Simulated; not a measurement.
**Single-point calculation of CO2**

CO2, multiplicity 3, computed with r2SCAN/STO-3G, UKS.

The run did not end well. The geometry is that of the parent species in another charge or spin state. The geometry comes from this level: PBE0-D4/def2-TZVP.

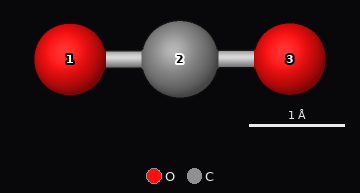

The structure (ball-and-stick view, seen on its broad side; atoms are numbered from 1 in the order of the input). Bond lengths as drawn: C–O 1.16 Å.

The input
```yaml
basis:
  gaussian: {orbitals: STO-3G}
crystal:
  periodic: [false, false, false]
  atoms:
    - {symbol: O, position_ang: [0.371620, -1.091900, 0.088230]}
    - {symbol: C, position_ang: [0.000120, 0.000050, 0.000070]}
    - {symbol: O, position_ang: [-0.371750, 1.091850, -0.088290]}
magnetization: {spin_polarized: true, initial_magnetization: 2}
hamiltonian: {xc: {name: r2SCAN}}
accuracy: high
```

Launched with:
```bash
dft run in.yaml --threads 1 --pin off --max-ram 3480MiB --events-out events.jsonl --progress --plain --runs-dir runs
```

What the program printed
```
Functional definition: r2SCAN
  name "r2SCAN"
  parameter k0 = 0.174
  parameter k1 = 0.065
  parameter a1 = 4.9479
  exchange = r2scan_x(k0 = k0, k1 = k1, a1 = a1)
  correlation = r2scan_c
252 factors; integrals over basis functions are off by at most 2.2e-8 eV
mean field evaluation 1: about -5050.9985 eV, gradient 5.6e0 eV
mean field evaluation 2: about -5051.0879 eV, gradient 5.5e0 eV
mean field evaluation 4: about -5051.2603 eV, gradient 1.6e-1 eV
mean field evaluation 8: about -5051.2288 eV, gradient 4.9e-2 eV
mean field evaluation 16: about -5051.9031 eV, gradient 2.0e-2 eV
mean field evaluation 32: about -5050.9985 eV, gradient 5.6e0 eV
mean field evaluation 64: about -5051.8959 eV, gradient 1.3e-4 eV
mean field evaluation 96: about -5051.8959 eV, gradient 4.0e-3 eV
mean field evaluation 128: about -5051.8959 eV, gradient 2.2e-3 eV
```

Outcome

| quantity | value |
| --- | --- |
| outcome | stopped at the time limit |
| hardware | 1 thread of Intel Xeon (Sapphire Rapids), 64 GiB of memory available, shared host |
| wall time | 75 s |
| peak memory | 0.18 GiB |

The run was cut off by its time limit, so the output is incomplete.
